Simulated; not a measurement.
# C2H7AlO (SMILES [CH3][Al]([CH3])[OH]): BLYP/cc-pVDZ

What is the electronic atomisation energy of C2H7AlO at BLYP/cc-pVDZ? 

The calculation is run with an electronic-structure code.

41 further runs of the same task are left out: 41 set aside as unsound or not needed.

## (1) The system as given

C2H7AlO has 11 atoms, charge 0, and is taken as a singlet. As SMILES, `[CH3][Al]([CH3])[OH]`. The shape is that of a PBE0-D4/def2-TZVP optimisation.

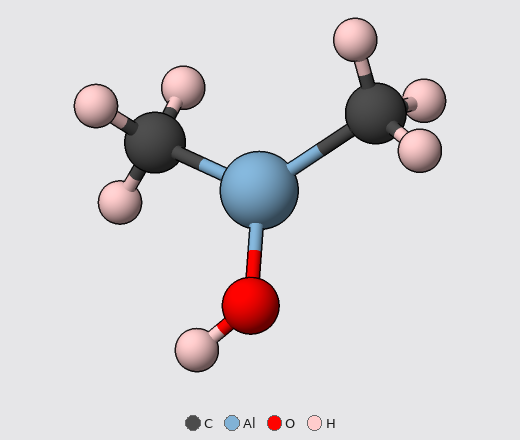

Viewed from a chosen angle; carbon dark grey, aluminium light blue, oxygen red, hydrogen pink.

## (2) The energy at BLYP/cc-pVDZ

in.yaml reads:

```yaml
basis:
  gaussian:
    orbitals: cc-pVDZ
crystal:
  periodic: [false, false, false]
  atoms:
    - {symbol: C, position_ang: [-0.015900, 1.513700, -1.055700]}
    - {symbol: Al, position_ang: [-0.229400, -0.242300, -0.246600]}
    - {symbol: C, position_ang: [0.537500, -0.754200, 1.475800]}
    - {symbol: O, position_ang: [-1.135900, -1.369900, -1.148400]}
    - {symbol: H, position_ang: [1.037800, 1.807200, -1.105000]}
    - {symbol: H, position_ang: [-0.523000, 2.283700, -0.464200]}
    - {symbol: H, position_ang: [-0.425500, 1.548200, -2.067700]}
    - {symbol: H, position_ang: [1.530400, -1.197100, 1.337200]}
    - {symbol: H, position_ang: [-0.068800, -1.495100, 2.004500]}
    - {symbol: H, position_ang: [0.667000, 0.108000, 2.136200]}
    - {symbol: H, position_ang: [-1.308600, -2.259500, -0.845500]}
hamiltonian:
  xc: {name: BLYP}
accuracy: high
output:
  orbitals: {seedname: orbitals}
```

On the command line:

```
dft run in.yaml --threads 1 --pin off --max-ram 3480MiB --events-out events.jsonl --progress --plain --runs-dir runs
```

What it wrote:

```text
Warning: RAYON_NUM_THREADS=1 ignored (pool sized by the plan → 1); use --threads N
Functional definition: BLYP
  name "BLYP"
  parameter beta = 0.0042
  parameter a = 0.04918
  parameter b = 0.132
  parameter c = 0.2533
  parameter d = 0.349
  exchange = b88_x(beta = beta)
  correlation = lyp_c(a = a, b = b, c = c, d = d)
2241 factors; integrals over basis functions are off by at most 3.9e-9 eV
mean field evaluation 1: about -10810.0483 eV, gradient 9.9e1 eV
mean field evaluation 2: about -10751.1031 eV, gradient 1.8e2 eV
mean field evaluation 4: about -10831.6632 eV, gradient 1.0e1 eV
mean field evaluation 8: about -10831.9346 eV, gradient 7.8e-1 eV
mean field evaluation 16: about -10831.9362 eV, gradient 4.7e-5 eV
mean field -10831.93618129 eV, -398.0663125122 hartree, gradient 2.9e-8 eV, S^2 0.000000; 0 other end points of the search recorded, 0 dependent functions left out
reference -10831.93624475 eV, -398.0663148446 hartree; 20, 20 occupied and 75, 75 virtual orbitals, 2241 factors
Total energy: -10831.93624475 eV, -398.0663148446 hartree
```

It took 7.2 s on 1 thread of Arm Neoverse V2, shared host; peak memory 0.26 GiB.

## (3) The Al atom

job.yaml reads:

```yaml
crystal:
  periodic: [false, false, false]
  atoms:
    - {symbol: Al, position_ang: [0.000000, 0.000000, 0.000000]}
basis:
  gaussian:
    orbitals: cc-pVDZ
magnetization:
  spin_polarized: true
  initial_magnetization: 1
hamiltonian:
  xc: {name: BLYP}
accuracy: high
```

On the command line:

```
dft run job.yaml --threads 1 --pin off --max-ram 3480MiB --events-out events.jsonl --progress --plain --runs-dir runs
```

What it wrote, shortened:

```text
Warning: RAYON_NUM_THREADS=1 ignored (pool sized by the plan → 1); use --threads N
[... 9 set-up lines as earlier in the session ...]
144 factors; integrals over basis functions are off by at most 3.2e-9 eV
mean field evaluation 1: about -6595.1168 eV, gradient 1.5e0 eV
mean field evaluation 2: about -6595.1584 eV, gradient 4.9e-1 eV
mean field evaluation 4: about -6595.1617 eV, gradient 1.2e-1 eV
mean field evaluation 8: about -6595.1619 eV, gradient 2.6e-5 eV
mean field evaluation 16: about -6595.1622 eV, gradient 4.1e-2 eV
mean field evaluation 32: about -6595.1619 eV, gradient 4.3e-5 eV
mean field -6595.16188489 eV, -242.3677289083 hartree, gradient 6.5e-9 eV, S^2 0.753281; 2 other end points of the search recorded, 0 dependent functions left out
reference -6595.16191390 eV, -242.3677299747 hartree; 7, 6 occupied and 11, 12 virtual orbitals, 144 factors
Total energy: -6595.16191390 eV, -242.3677299747 hartree
```

Wall time 0.88 s (1 thread of Arm Neoverse V2, shared host).

## (4) The C atom, same level

job.yaml reads:

```yaml
crystal:
  periodic: [false, false, false]
  atoms:
    - {symbol: C, position_ang: [0.000000, 0.000000, 0.000000]}
basis:
  gaussian:
    orbitals: cc-pVDZ
magnetization:
  spin_polarized: true
  initial_magnetization: 2
accuracy: high
hamiltonian:
  xc: {name: BLYP}
```

On the command line:

```
dft run job.yaml --threads 1 --pin off --max-ram 3480MiB --events-out events.jsonl --progress --plain --runs-dir runs
```

What it wrote, shortened:

```text
Warning: RAYON_NUM_THREADS=1 ignored (pool sized by the plan → 1); use --threads N
[... 9 set-up lines as earlier in the session ...]
96 factors; integrals over basis functions are off by at most 1.3e-9 eV
mean field evaluation 1: about -1029.4462 eV, gradient 5.0e0 eV
mean field evaluation 2: about -1029.5571 eV, gradient 3.0e0 eV
mean field evaluation 4: about -1029.6201 eV, gradient 1.7e-1 eV
mean field evaluation 8: about -1029.6200 eV, gradient 2.0e-5 eV
mean field evaluation 16: about -1029.6199 eV, gradient 6.5e-2 eV
mean field evaluation 32: about -1029.6200 eV, gradient 2.5e-5 eV
mean field -1029.61996499 eV, -37.8378358120 hartree, gradient 2.9e-8 eV, S^2 2.002039; 3 other end points of the search recorded, 0 dependent functions left out
reference -1029.61999336 eV, -37.8378368544 hartree; 4, 2 occupied and 10, 12 virtual orbitals, 96 factors
Total energy: -1029.61999336 eV, -37.8378368544 hartree
```

Run time: 0.48 s. Hardware: 1 thread of Arm Neoverse V2, shared host.

## (5) The H atom

molecule.yaml reads:

```yaml
crystal:
  periodic: [false, false, false]
  atoms:
    - {symbol: H, position_ang: [0.000000, 0.000000, 0.000000]}
basis:
  gaussian: {orbitals: cc-pVDZ}
magnetization: {spin_polarized: true, initial_magnetization: 1}
hamiltonian: {xc: {name: BLYP}}
accuracy: high
```

Run the same way, it converges to -0.49640 Eh (log not shown).

## (6) The O atom, same level

in.yaml reads:

```yaml
crystal:
  periodic: [false, false, false]
  atoms:
    - {symbol: O, position_ang: [0.000000, 0.000000, 0.000000]}
basis:
  gaussian: {orbitals: cc-pVDZ}
magnetization: {spin_polarized: true, initial_magnetization: 2}
hamiltonian: {xc: {name: BLYP}}
accuracy: high
```

Run the same way, it converges to -75.05452 Eh (log not shown).

## (7) Outcome

At BLYP/cc-pVDZ:

| quantity | value |
| --- | --- |
| molecule: total energy | -398.06631 Eh |
| molecule: HOMO energy | -6.01 eV |
| molecule: LUMO energy | -0.47 eV |
| molecule: HOMO–LUMO gap | 5.54 eV |
| Al atom: total energy | -242.36773 Eh |
| Al atom: ⟨S²⟩ | 0.753 |
| C atom: total energy | -37.83784 Eh |
| C atom: ⟨S²⟩ | 2.002 |
| H atom: total energy | -0.49640 Eh |
| H atom: ⟨S²⟩ | 0.750 |
| O atom: total energy | -75.05452 Eh |
| O atom: ⟨S²⟩ | 2.002 |
| electronic atomisation energy | 40.642 eV |

In words: Taking the molecule apart into free atoms costs 40.64 eV (3921 kJ/mol), before zero-point energy and without spin-orbit coupling.
